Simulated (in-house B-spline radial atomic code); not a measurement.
System: Pu²⁸⁺ (Z = 94, 66 electrons), configuration [He] 2s1 2p6 3s2 3p6 3d10 4s2 4p6 4d9 4f14 5s2 5p6 (4d3/2: 4, 4d5/2: 5). Theory: Dirac-Hartree-Fock, average of configuration, Fermi nucleus, basis-set limit (computed with an in-house B-spline radial code).

```
Z = 94
electrons = 66.0
configuration = 1s2 2s1 2p6 3s2 3p6 3d10 4s2 4p6 4d-4 4d+5 4f14 5s2 5p6
hamiltonian = dirac
method = hf
spin_polarised = False
nucleus = fermi
rms_radius = 5.8948
mass_number = 244
atomic_mass = 244.064204401
speed_of_light = 137.035999084
```

Wanted: the number of electrons inside radius r (solid) and the radial density 4πr²ρ (dashed).

The count levels off at 66 electrons. Half of them lie within 0.234 bohr, 90 % within 0.563 bohr and 99 % within 0.909 bohr. The radial density has minima at 0.018, 0.068 and 0.20 bohr, where the count stands at 2.0, 9.6 and 29.5; these part the shells that the density resolves.

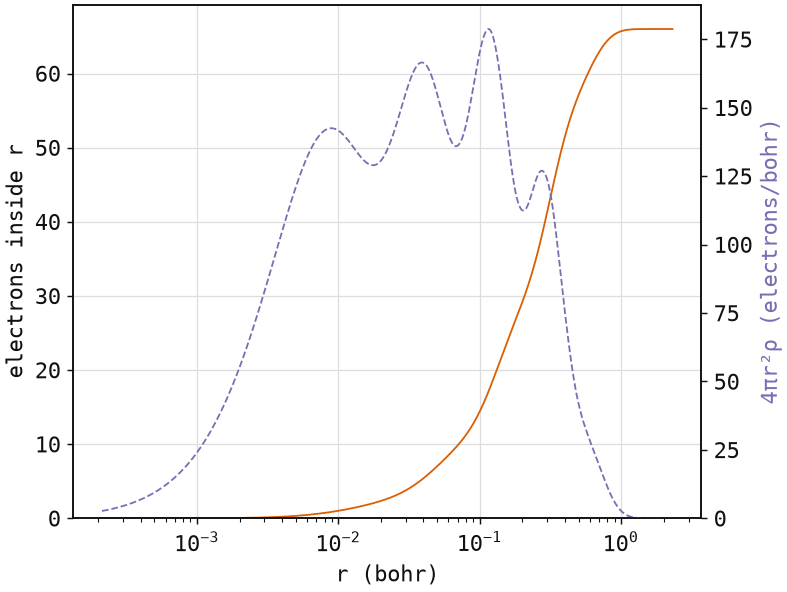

Cost: the calculation behind this needed 1.1 s (wall time) on one thread (processor not recorded).
